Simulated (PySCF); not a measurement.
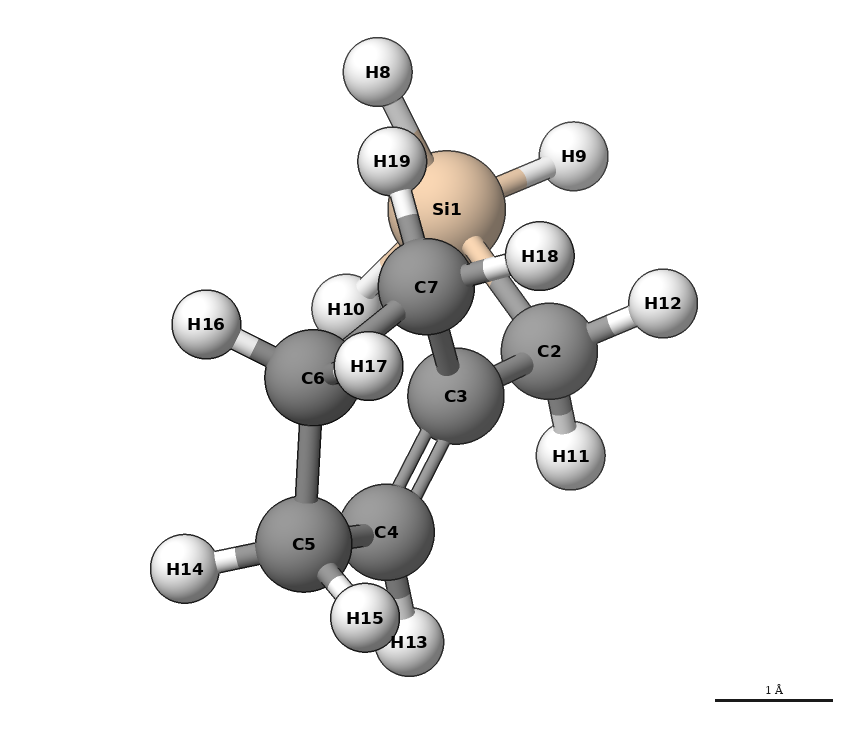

Geometry: a frame of a GFN2-xTB molecular-dynamics simulation, not a minimum.

Describe the coordination of atom 4.

C4 has 3 neighbours (C3 at 1.34, C5 at 1.48, H13 at 1.10 Å); the arrangement is trigonal planar.

What is the geometry at C5?

C5 has 4 neighbours (C4 at 1.48, C6 at 1.52, H14 at 1.05, H15 at 1.06 Å); the arrangement is tetrahedral.

How are the neighbours of atom 3 arranged?

C3 has 3 neighbours (C2 at 1.47, C4 at 1.34, C7 at 1.52 Å); the arrangement is trigonal planar.

Describe the coordination of atom 6.

C6 has 4 neighbours (C5 at 1.52, C7 at 1.55, H16 at 1.02, H17 at 1.15 Å); the arrangement is tetrahedral.

Which bond is the longest?

Si1–C2, 1.976 Å.

What is the dihedral angle C4–C5–C6–C7?

10° in size, that is syn (eclipsed).

The PBE0/pcSseg-1 NMR shielding run behind this (19 atoms in its input) took 71 s of wall time on one thread (processor not recorded).
